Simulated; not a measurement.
Consider AlGaP2 (zincblende [001] superlattice).

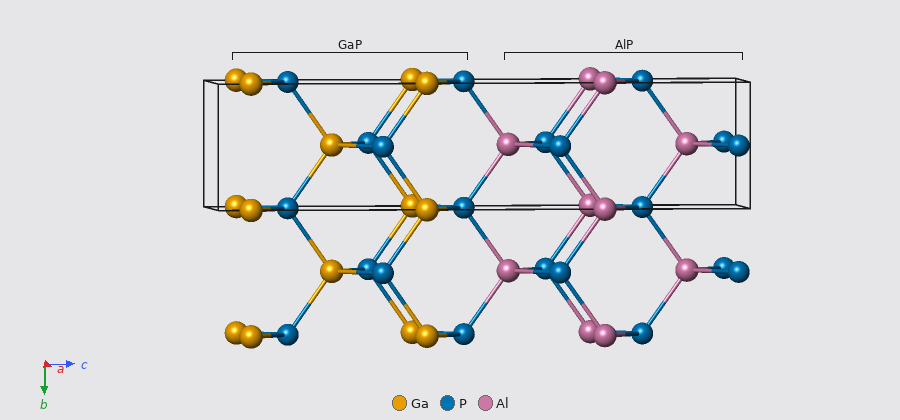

The structure (gallium orange, phosphorus blue, aluminium pink). 1×2×1 cells are drawn. Some periodic images of atoms are drawn too.

The cell holds 12 atoms: 3 Ga, 6 P and 3 Al. Its edges and angles: a = 3.830 Å, b = 3.830 Å, c = 16.219 Å, α = 90.0°, β = 90.0°, γ = 90.0°. It derives from GaP. Regions: GaP, 6 atoms (3 Ga and 3 P); AlP, 6 atoms (3 Al and 3 P). The structure's axis is c.

```xyz
12
Lattice="3.8304 0.0000 0.0000 0.0000 3.8304 0.0000 0.0000 0.0000 16.2186" Properties=species:S:1:pos:R:3 pbc="T T T"
Ga    0.0000    0.0000    0.6963
P     1.9152    0.0000    2.0380
Ga    1.9152    1.9152    3.3786
P     0.0000    1.9152    4.7191
Ga    0.0000    0.0000    6.0608
P     1.9152    0.0000    7.4074
Al    1.9152    1.9152    8.7643
P     0.0000    1.9152   10.1255
Al    0.0000    0.0000   11.4879
P     1.9152    0.0000   12.8502
Al    1.9152    1.9152   14.2115
P     0.0000    1.9152   15.5683
```

The structure was relaxed with LDA. The runs that relaxed it are not among those shown. PAW set soft_2, made with PBE.

Gaps computed with an electronic-structure code without a self-energy: LDA 1.32 eV.

Question: Estimate the G0W0@LDA gap with 4×4×2 mesh, 710 empty bands, screening to 120 eV, default PAW files.

About 2.01 eV: on its mesh the run moves the gap from 1.31 eV by +0.70 eV. A band edge moves to another state on the way. Bands and cutoff are finite, so the gap is not at the basis limit. The miss can reach some tenths of an eV and take either sign; the mesh is an error of its own. The 4×4×2 mesh is coarse for this cell (its supercell is 15 Å along the shortest edge). The RPA ε∞ on it, from the LDA start, is 9.14 and 11.56; such meshes misread the long-range screening, most where the gap is narrow. The many-body steps are scalar-relativistic: spin-orbit coupling is not in them.

Wall times of the underlying runs (LDA, AlGaP2, 12 atoms, cutoff 420 eV), all on 1 × NVIDIA H100 80GB HBM3 (shared by up to 6 runs) with 3 threads of AMD EPYC 7R13 (Zen 3), shared host:

| run | k-mesh | empty bands | screening cutoff | frequencies | wall time |
| --- | --- | --- | --- | --- | --- |
| SCF and bands | 6×6×2 | – | – | – | 8.3 s |
| G0W0 | 4×4×2 | 710 | 120 eV | contour deformation | 56 s |

[Paths, hosts, dates, memory and timing lines, banners, echoed tables and standing remarks are left out of the program output.]

[Logs are printed without paths, hosts, clocks, repeated set-up lines and the standing remarks that a program may print on its own settings, such as how far it seeks lower states.]

[Runs of the session that timed out or met a known fault of the program may be left out.]

[Cells called generated may have been cut or substituted from an entry of the Crystallography Open Database or the Materials Project.]

[Hosts, paths, dates, database ids (printed as entryN), source tags and the programs' standing remarks are cut or masked in the printed files.]
